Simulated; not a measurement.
**Wannier-function calculation, with input and output: InGaN$_{2}$**

The run: Wannier-function calculation of InGaN$_{2}$ (P3m1, 4 atoms in the cell). Method and program: DFT, PBE, plane waves, PAW, no spin polarisation.

The structure was built on a prototype by a generator; it need not be a known phase. The geometry comes from this level: r2SCAN.

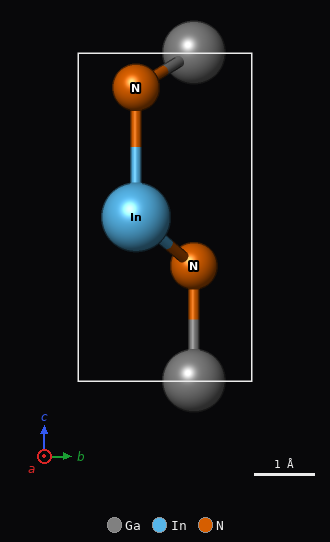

The input geometry (ball-and-stick view of the cell of the calculation, along the a axis). An atom can appear more than once, as a periodic image. Near neighbours in the periodic cell (some may lie outside the picture): Ga has 4 N at 1.92 to 2.03 Å; In has 4 N at 2.10 to 2.18 Å; N has 1 Ga at 1.92 Å and 3 In at 2.10 Å; N has 3 Ga at 2.03 Å and 1 In at 2.18 Å.

**Input**
```yaml
crystal:
  lattice:
    - [3.3593858841, 0.0, 0.0]
    - [-1.6796929421, 2.9093135168, 0.0]
    - [0.0, 0.0, 5.5048038382]
  atoms:
    - { symbol: Ga, position: [0.3333333333, 0.6666666667, 0.0024208229] }
    - { symbol: In, position: [0.6666666667, 0.3333333333, 0.5002698724] }
    - { symbol: "N", position: [0.3333333333, 0.6666666667, 0.3516954189] }
    - { symbol: "N", position: [0.6666666667, 0.3333333333, 0.8956138858] }
kpoints:
  mp_grid: { grid: [9, 9, 4] }
  band_path:
    path:
      - [[0.0, 0.0, 0.0], [0.5, 6.777929384552e-17, -3.813961047252e-18], [0.3333333333333, 0.3333333333333, -4.237734496944e-18], [0.0, 0.0, 0.0], [-2.665802831198e-35, 1.04853300847e-34, 0.5], [0.5, 6.766088867251e-17, 0.5], [0.3333333333333, 0.3333333333333, 0.5], [-2.665802831198e-35, 1.04853300847e-34, 0.5]]
      - [[0.5, 6.766088867251e-17, 0.5], [0.5, 6.777929384552e-17, -3.813961047252e-18]]
      - [[0.3333333333333, 0.3333333333333, 0.5], [0.3333333333333, 0.3333333333333, -4.237734496944e-18]]
    npoints: 10
hamiltonian:
  xc: pbe
scf:
  occupations: { method: fixed }
  n_extra_bands: 8
output:
  forces: false
  stress: false
  eigenvalues: true
  wannier:
    kmesh: [6, 6, 4]
    projections: [{ species: "N", l: s, shell: 2 }, { species: "N", l: p, shell: 2 }]
    minimise: true
    write_hr: true
    conv_tol: 1.0e-08
    max_iter: 1000
    disentanglement: { window: [-10.78, 16.69], frozen_window: [8.35, 12.58] }
  write_density: true
  write_potential: true
  elf: true
  volumetric_format: npy
```

**File wannier.win**
```
! dft wannier90 interface
! projections by site (counted from 0) and shell: 2 2S, 3 2S, 2 2P, 3 2P
! states of the run's bands (counted from 1): 1-22
num_bands = 22
num_wann  = 8
num_iter  = 2000
conv_tol = 1e-8
conv_window = 5
dis_win_min = -10.78
dis_win_max = 16.69
dis_froz_min = 8.35
dis_froz_max = 12.58
dis_num_iter = 10000
guiding_centres = true
write_hr = true

begin unit_cell_cart
Ang
        3.359385884131497   2.8867572578827928e-11                      0.0
      -1.6796929420907483        2.909313516758289                      0.0
                      0.0                      0.0             5.5048038382
end unit_cell_cart

begin atoms_frac
Ga       0.33333333333333326       0.6666666666666666             0.0024208229
In        0.6666666666666666       0.3333333333333333             0.5002698724
N        0.33333333333333326       0.6666666666666666             0.3516954189
N         0.6666666666666666       0.3333333333333333             0.8956138858
end atoms_frac

mp_grid = 6 6 4
```

Hardware: 4 threads of Arm Neoverse V2, 24 GiB of memory available, shared host.

Launch command:
```bash
dft run input.yaml --threads 4 --pin off --max-ram 3686MiB --backend cpu --events-out ev --progress --plain --runs-dir out
```

**Log**
```
scf.n_extra_bands = 8 over 18 filled bands (N_el = 36.0): the run solves 26 bands
Engine: dft, aarch64-unknown-linux-gnu
Pseudopotentials: kind: paw
Pseudopotential: Ga, paw, valence charge 13, recommended cutoff 420 eV (normal), Ga.paw
Pseudopotential: In, paw, valence charge 13, recommended cutoff 420 eV (normal), In.paw
Pseudopotential: N, paw, valence charge 5, recommended cutoff 420 eV (normal), N.paw
Functional definition: PBE
  parameter kappa = 0.804
  parameter beta = 0.06672455060314922
  exchange = pbe_x(kappa = kappa, mu = beta*pi^2/3)
  correlation = pbe_c(beta = beta)
Crystal: 4 atoms, lattice volume = 53.801 Å³
Basis set: ecut = 420 eV, 1099 PW (Γ)
Bands: 26, of which v1, the nominal top of the filled ones, is band 18 counted from 1 (17 counted from 0)
Symmetry: 6 space group operations
Space group: P3m1 (ITA 156), of the structure as read, at distance tolerance 3.8e-5 Å
k-points: 43 of 324 (time reversal used)
Non-local potential: Ga, projectors of the file, l = 0: 2, l = 1: 2, l = 2: 3, l = 3: 1
Non-local potential: In, projectors of the file, l = 0: 2, l = 1: 2, l = 2: 2, l = 3: 2
Non-local potential: N, projectors of the file, l = 0: 2, l = 1: 2, l = 2: 1
PAW form: soft (Blöchl's): semilocal exchange-correlation on the pseudo side does not see the compensation charge
PAW one-centre angular grid: Ga, 590 points (default); XC on 64 Gauss nodes
PAW one-centre angular grid: In, 590 points (default); XC on 64 Gauss nodes
PAW one-centre angular grid: N, 110 points (default); XC on 64 Gauss nodes
Initial density: superposition of atomic densities (neutral atoms: chi_scale 0, normalization atom), corrected by the library's trained network
Initial wavefunctions: pseudopotential atomic-orbital guess
Functional: x = pbe(κ = 0.804, μ = 0.2195149727645171), c = pbe(β = 0.06672455060314922)
SCF iter   1: F=—  HF=-10149.214152 eV  |F-HF|=—  |Δ(HF+E_count)|=         —  Δρ=2.28e-3  dr2=3.27e-3  ethr=1.77e-3  ⟨swp⟩=4.6  Hψ=3824  notcnv=0  defer=236
preconditioner: auto → Resta (q_TF=auto, 2.552 Å⁻¹)  ε∞=3.9  [insulator: Δε(μ)=0.349 eV  Ē_g=17.775 eV  n_scr=22 (ndim 8)  ℏωp=30.4 eV  f_vac=0.011  ε∞_Penn≈3.9]
SCF iter   2: F=—  HF=-10149.213918 eV  |F-HF|=—  |Δ(HF+E_count)|=   2.34e-4  Δρ=7.99e-4  dr2=3.34e-4  ethr=9.08e-6  ⟨swp⟩=2.0  Hψ=1802  notcnv=0  defer=258
SCF iter   3: F=—  HF=-10149.213987 eV  |F-HF|=—  |Δ(HF+E_count)|=   6.93e-5  Δρ=4.06e-4  dr2=9.36e-5  ethr=9.28e-7  ⟨swp⟩=2.7  Hψ=1586  notcnv=0  defer=252
SCF iter   4: F=—  HF=-10149.214036 eV  |F-HF|=—  |Δ(HF+E_count)|=   4.89e-5  Δρ=1.37e-4  dr2=1.43e-5  ethr=2.60e-7  ⟨swp⟩=3.0  Hψ=1785  notcnv=0  defer=148
SCF iter   5: F=—  HF=-10149.214040 eV  |F-HF|=—  |Δ(HF+E_count)|=   3.65e-6  Δρ=5.63e-5  dr2=1.66e-6  ethr=3.96e-8  ⟨swp⟩=2.0  Hψ=1610  notcnv=0  defer=205
SCF iter   6: F=-10149.214041 eV  HF=-10149.214041 eV  |F-HF|=2.63e-8  |Δ(HF+E_count)|=   1.40e-6  Δρ=1.51e-5  dr2=8.58e-8  ethr=2.78e-10  ⟨swp⟩=7.2  Hψ=5703  notcnv=0
SCF 1 converged in 6 iterations: F = -10149.214041 eV  dr2 = 8.58e-8
  greatest PAW one-centre occupation: 0.995 electrons in one spin orbital (limit 2), on the Ga atom at site 0 (counted from 0), in its partial waves of l = 2
```

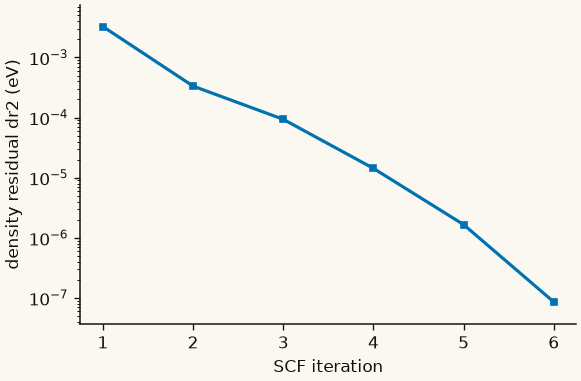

Convergence of the self-consistent field: density residual dr2 against the SCF iteration. The residual falls at every step.

```
NSCF: frozen V_eff on 93 k-points
NSCF: frozen V_eff on 26 k-points
the Wannier pass solved 26 of the 144 points of its mesh, and has the states at the others by symmetry: states obtained by the crystal's operations at points that were solved too leave a residual of 2.19e-13 eV (read by the count's bands and the next), within 5.56e-6 eV
SCF converged after 6 iterations
Free energy (F): -10149.214041 eV
Harris-Foulkes:  -10149.214041 eV  (|F-HF|=2.63e-8)
Internal energy: -10149.214041 eV  (E = F + TS)
E sigma→0 (E₀):  -10149.214041 eV
Fermi energy:    9.731514 eV
--- Per-component energies (eV) ---
  E_band       = -7.785821
  E_kinetic    = 620.665577
  E_local      = -3256.586062  (includes V_loc(G=0)·N_el)
  E_nonlocal   = 889.719751
  E_hartree    = 1406.091083
  E_xc         = -402.978384
  E_vxc        = -308.483640  (∫ρ·V_xc dr)
  E_paw        = -6406.000558  (= ΣΔE_a)
  E_vpaw       = -765.289599  (= ΣTr[D̂ρ^β])
  E_aug_tail   = 0.000145  (compensation charges beyond the density's cutoff)
  E_ewald      = -3000.125594
  E_smearing   = -0.000000  (= −TS)
  E_closure    = -0.000000  (closes the sum)
  Σ components = -10149.214041   (vs F -10149.214041, Δ=0.00e0)
--- Band table (eV; the first three rows and the last of 43) ---
  k-point 0: bands = ["-5.6145", "-5.2936", "-3.9746", "-3.9746", "-3.9266", "-3.8212", "-3.8212", "-3.6718", "-3.6718", "-3.2828", "-3.2828", "-1.9902", "3.1568", "8.5321", "8.5321", "9.4168", "9.7315", "9.7315", "10.0847", "13.0687", "17.2417", "18.8333", "18.8333", "20.1147", "21.0313", "21.0313"]
  k-point 1: bands = ["-5.5441", "-5.2638", "-3.9748", "-3.9748", "-3.8299", "-3.8299", "-3.8196", "-3.6614", "-3.6614", "-3.2849", "-3.2849", "-2.5062", "4.0329", "7.8821", "8.6366", "8.6366", "9.6174", "9.6174", "11.4193", "13.0645", "16.8279", "18.8495", "18.8495", "19.0508", "20.6577", "20.6577"]
  k-point 2: bands = ["-5.4780", "-5.2246", "-3.9748", "-3.9748", "-3.8384", "-3.8384", "-3.6513", "-3.6513", "-3.4832", "-3.2873", "-3.2873", "-3.2044", "5.6447", "6.1470", "8.7729", "8.7729", "9.4698", "9.4698", "12.3388", "12.9545", "16.3175", "18.3529", "18.8915", "18.8915", "20.3092", "20.3092"]
  k-point 42: bands = ["-5.4700", "-5.0382", "-3.8925", "-3.8695", "-3.8613", "-3.8061", "-3.5573", "-3.4590", "-3.3862", "-3.3473", "-1.9527", "-1.1378", "3.6917", "4.4081", "5.7070", "6.2443", "7.9365", "8.4857", "15.0937", "15.1944", "15.6121", "16.8836", "16.8841", "18.4235", "21.4937", "22.0593"]
Wannier search: line search 1 of at most 1000: gauge-dependent spread (as the search counts it) 2.9564606 Å², largest recent change 2.8e-1 Å² and fall left 8.4e-3 Å² against conv_tol 1.0e-8 Å², 0 stops escaped
WARN: [file] by an estimate from the overlaps, the levels of the selected subspace lie 0.113 eV from the frozen bands on average, midway between mesh points. Up to 0.02 eV counts as a good interpolation. More projections, another frozen window or a finer output.wannier.kmesh can bring them closer
```

**File rho_z.tsv**
```
# z_ang	rho[e/angstrom^3]
# format = dft-planar-average/11
# lattice	3.359385884	0.000000000	0.000000000
# lattice	-1.679692942	2.909313517	0.000000000
# lattice	0.000000000	0.000000000	5.504803838
# sites	4
# site	31	-0.000000000	1.939542345	0.013326155
# site	49	1.679692942	0.969771172	2.753887514
# site	7	-0.000000000	1.939542345	1.936014292
# site	7	1.679692942	0.969771172	4.930178756
0.000000	2.003043e0
0.137620	1.686506e0
0.275240	1.058678e0
0.412860	5.590041e-1
0.550480	3.063816e-1
0.688100	2.035121e-1
0.825721	1.652957e-1
0.963341	1.598933e-1
1.100961	1.791451e-1
1.238581	2.229833e-1
1.376201	2.945778e-1
1.513821	3.938391e-1
1.651441	5.053979e-1
1.789061	6.076194e-1
1.926681	6.960705e-1
2.064301	7.825773e-1
2.201922	8.826691e-1
2.339542	1.008187e0
2.477162	1.153347e0
2.614782	1.272333e0
2.752402	1.293928e0
2.890022	1.179512e0
3.027642	9.567826e-1
3.165262	6.947099e-1
3.302882	4.600808e-1
3.440502	2.910412e-1
3.578122	1.929714e-1
3.715743	1.484909e-1
3.853363	1.370742e-1
3.990983	1.480834e-1
4.128603	1.800015e-1
4.266223	2.358742e-1
4.403843	3.201355e-1
4.541463	4.305380e-1
4.679083	5.476800e-1
4.816703	6.536823e-1
4.954323	7.624161e-1
5.091944	9.396772e-1
5.229564	1.286916e0
5.367184	1.764529e0
```

**File v_z.tsv**
```
# z_ang	v_es[eV]	v_tot[eV]
# format = dft-planar-average/11
# xc	pbe
# density_cutoff_ev	1680
# datasets	Ga=:simpson_from_first_knot:soft	In=:simpson_from_first_knot:soft	N=:simpson_from_first_knot:soft
# lattice	3.359385884	0.000000000	0.000000000
# lattice	-1.679692942	2.909313517	0.000000000
# lattice	0.000000000	0.000000000	5.504803838
# sites	4
# site	31	-0.000000000	1.939542345	0.013326155
# site	49	1.679692942	0.969771172	2.753887514
# site	7	-0.000000000	1.939542345	1.936014292
# site	7	1.679692942	0.969771172	4.930178756
0.000000	3.027178e0	-9.543433e0
0.137620	4.206276e0	-7.693496e0
0.275240	5.016883e0	-6.061347e0
0.412860	5.884455e0	-4.257415e0
0.550480	7.035005e0	-2.116707e0
0.688100	8.466476e0	1.598325e-1
0.825721	1.002783e1	2.114156e0
0.963341	1.129225e1	3.353048e0
1.100961	1.195245e1	3.866523e0
1.238581	1.184416e1	3.371297e0
1.376201	1.069274e1	1.512314e0
1.513821	8.672472e0	-1.306541e0
1.651441	6.244769e0	-4.526108e0
1.789061	3.764613e0	-7.750591e0
1.926681	1.433305e0	-1.080653e1
2.064301	-3.947646e-1	-1.337064e1
2.201922	-1.423789e0	-1.507660e1
2.339542	-1.669636e0	-1.579276e1
2.477162	-1.422123e0	-1.573128e1
2.614782	-1.082339e0	-1.528342e1
2.752402	-9.032110e-1	-1.475875e1
2.890022	-5.836734e-1	-1.388605e1
3.027642	1.967858e-1	-1.232094e1
3.165262	1.508013e0	-1.000146e1
3.302882	3.351523e0	-6.969294e0
3.440502	5.558950e0	-3.570309e0
3.578122	7.834103e0	-3.017700e-1
3.715743	9.741317e0	2.031125e0
3.853363	1.099710e1	3.272064e0
3.990983	1.167586e1	3.870887e0
4.128603	1.187410e1	3.702271e0
4.266223	1.128517e1	2.439457e0
4.403843	9.650005e0	1.430992e-3
4.541463	7.202862e0	-3.290870e0
4.679083	4.328670e0	-6.964223e0
4.816703	1.713733e0	-1.028800e1
4.954323	5.252833e-2	-1.254424e1
5.091944	-3.918281e-1	-1.341026e1
5.229564	2.455116e-1	-1.292180e1
5.367184	1.555413e0	-1.145970e1
```

**File wannier.spreads.toml**
```
omega_i_ang2 = 10.10803605994414
omega_d_ang2 = 0.029122647647089685
omega_od_ang2 = 1.2919001601625293
omega_total_ang2 = 11.42905886775376
least_projectability = 0.04842257820258199
b_vectors_match_mmn = true
n_iter = 35
converged = true
rejected_fitted_steps = 1
dis_converged = true
dis_n_iter = 364
dis_n_moved = 0
dis_level_miss = 0.11279841580317776

[[wannier]]
r = [1.281197878304129, 1.1998427164003387, 5.108821208333066]
spread = 1.0969264193568868

[[wannier]]
r = [1.6796927105951984, 0.5096285557242659, 5.108821195579471]
spread = 1.096926454471653

[[wannier]]
r = [2.07818821241466, 1.1998422259344381, 5.108821183660124]
spread = 1.096926661188192

[[wannier]]
r = [0.0000001148275299974431, 1.939542311126413, 1.3766832679524035]
spread = 1.4315691738384055

[[wannier]]
r = [-0.3879314601784368, 1.715570008423402, 2.106839285121979]
spread = 1.5404338032381082

[[wannier]]
r = [-0.0000001318686117166523, 2.387487060138685, 2.1068394579285274]
spread = 1.540433851962998

[[wannier]]
r = [0.38793146792898814, 1.7155699980792636, 2.106839641766775]
spread = 1.5404341195164886

[[wannier]]
r = [1.6796929717705773, 0.9697711915307735, 4.507201567827354]
spread = 2.0854083841807096

[[curvature_check]]
after_line_search = 18
omega_tilde_before_ang2 = 1.6863878790908184
krylov_steps = 36
lowest_ritz_value_ang2 = -0.7733733734732429
residual_ang2 = 9.997103579126952e-20
settled = true
first_negative_step = 3
curvature_along_ang2 = -0.7733661766162483
angle_rad = 0.6093957502058277
omega_tilde_after_ang2 = 1.546572660444905
outcome = "escaped"

[[curvature_check]]
after_line_search = 35
omega_tilde_before_ang2 = 1.321022807809619
krylov_steps = 38
lowest_ritz_value_ang2 = 0.4397259309665433
residual_ang2 = 2.175286947975456e-9
settled = true
outcome = "no-negative-curvature"
```

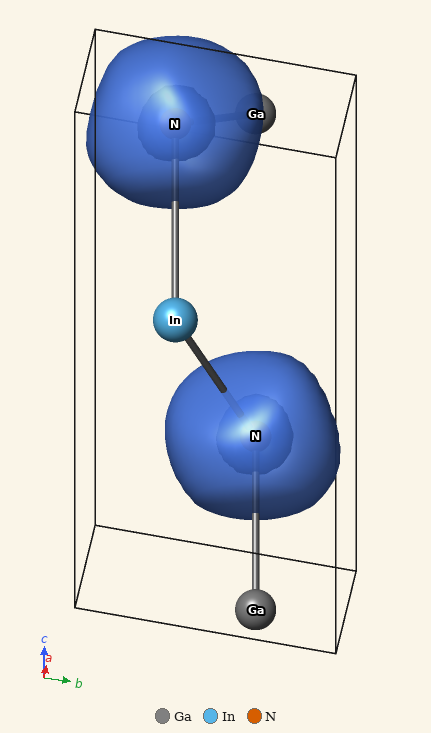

Isosurface of the electron localisation function at 0.65 (blue), seen at an oblique angle. Only the valence region is drawn (cores and ρ < 0.01 e/Å³ removed). Sticks mark near contacts. The outline is the cell set on symmetry axes. Values along the shortest contacts: Ga–N (1.92 Å): the ELF is about 0.50 at the midpoint. In–N (2.10 Å): the ELF is about 0.25 at the midpoint. The fields are those of the smooth PAW valence density.

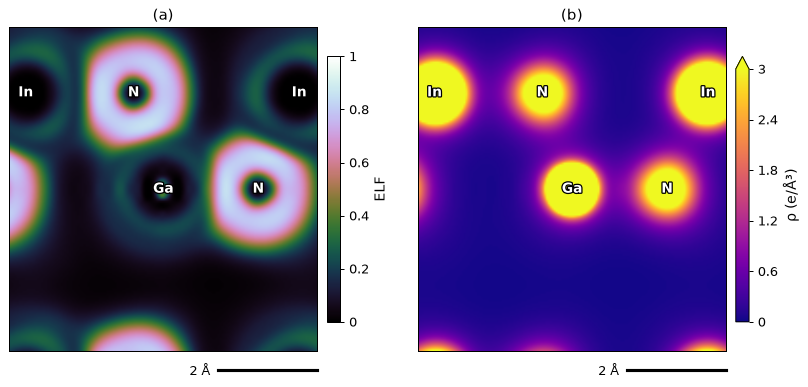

(a) electron localisation function; (b) valence pseudo-density on the (110) plane of the conventional cell. Atoms in the plane: Ga, In and N. Ga–N (1.92 Å): the density is about 0.8 e/Å³ at the midpoint; the ELF is about 0.50 at the midpoint. In–N (2.10 Å): ρ is about 0.64 e/Å³ halfway; the ELF is about 0.25 at the midpoint. Ga–N (2.03 Å): ρ is about 0.64 e/Å³ halfway; the ELF is about 0.45 at the midpoint. In–N (2.18 Å): the density is about 0.56 e/Å³ at the midpoint; the ELF is about 0.25 at the midpoint. Away from the nuclei the density in this plane falls to 0.03 e/Å³ at its lowest.

**Key numbers**

```json
{"quantity": "outcome", "value": "converged"}
{"quantity": "space group (tolerance 0.01 Å)", "value": "P3m1 (156)"}
{"quantity": "electrons treated", "value": "36"}
{"quantity": "free energy", "value": "−10149.2140 eV"}
{"quantity": "total spread of the Wannier functions", "value": "11.429 Å²"}
{"quantity": "Fermi energy", "value": "9.732 eV"}
{"quantity": "gap on the k-point mesh", "value": "0.35 eV"}
{"quantity": "wall time", "value": "5.1 s (CPU time 19 s)"}
{"quantity": "peak memory", "value": "0.4 GiB"}
```

Settings chosen away from the usual ones: windows.
